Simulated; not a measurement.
**CH6Si (methylsilane): the energy, rung by rung**

The species is CH6Si (8 atoms), meant as a singlet with charge 0. As SMILES, `C[SiH3]`. Geometry: relaxed at PBE0-D4/def2-TZVP.

```
atom    x (Å)    y (Å)    z (Å)
   C  -0.1815   0.2397  -0.9403
  Si   0.1624  -0.2145   0.8415
   H  -1.2405   0.1125  -1.1756
   H   0.3955  -0.3914  -1.6198
   H   0.0866   1.2807  -1.1339
   H  -0.6250   0.6462   1.7654
   H   1.6056  -0.0400   1.1599
   H  -0.2031  -1.6332   1.1028
```

Quantity: the energy change with the C1–H5 bond stretched from 1.092 to 1.638 Å, in eV. The values are calculated.

```json
{"level": "SVWN5/STO-3G (restricted)", "kind": "LDA", "program": "unnamed code", "value (eV)": "2.63", "less FCI/STO-3G": "+0.18", "CPU time (all runs)": "1.5 s"}
{"level": "PBE/STO-3G (restricted)", "kind": "GGA", "program": "unnamed code", "value (eV)": "2.52", "less FCI/STO-3G": "+0.07", "CPU time (all runs)": "2.3 s"}
{"level": "revPBE/STO-3G (restricted)", "kind": "GGA", "program": "unnamed code", "value (eV)": "2.47", "less FCI/STO-3G": "+0.02", "CPU time (all runs)": "2.3 s"}
{"level": "B3LYP/STO-3G (restricted)", "kind": "global hybrid", "program": "unnamed code", "value (eV)": "2.67", "less FCI/STO-3G": "+0.22", "CPU time (all runs)": "2.4 s"}
{"level": "PBE0/STO-3G (restricted)", "kind": "global hybrid", "program": "unnamed code", "value (eV)": "2.81", "less FCI/STO-3G": "+0.36", "CPU time (all runs)": "2.3 s"}
{"level": "wB97X/STO-3G (restricted)", "kind": "range-separated hybrid", "program": "unnamed code", "value (eV)": "2.88", "less FCI/STO-3G": "+0.43", "CPU time (all runs)": "11 s"}
{"level": "MP2/STO-3G (restricted)", "kind": "perturbation theory", "program": "unnamed code", "value (eV)": "2.80", "less FCI/STO-3G": "+0.35", "CPU time (all runs)": "0.19 s"}
{"level": "FCI/STO-3G", "kind": "exact in the basis", "program": "unnamed code", "value (eV)": "2.45", "less FCI/STO-3G": "0.00", "CPU time (all runs)": "1.7 min"}
```

FCI/STO-3G is exact within its basis and frozen core, so for wave-function methods in that basis the difference is their error; functionals converge differently with the basis, so for them it is only a difference. The first shape isn't each level's own minimum. The values span 2.45 to 2.88 eV. All rows use very small basis sets, so none should be taken for the real molecule's value. CPU times are rough (shared hosts).

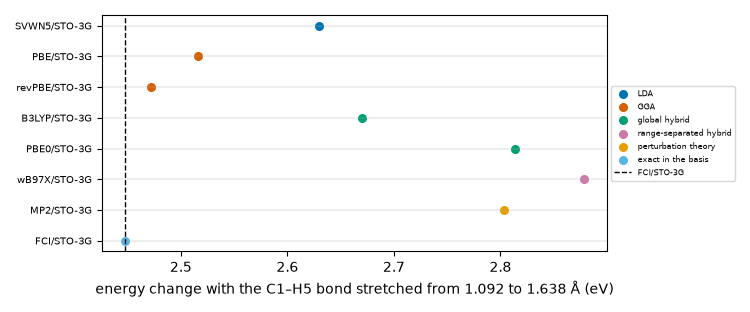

The values of the table, level by level.
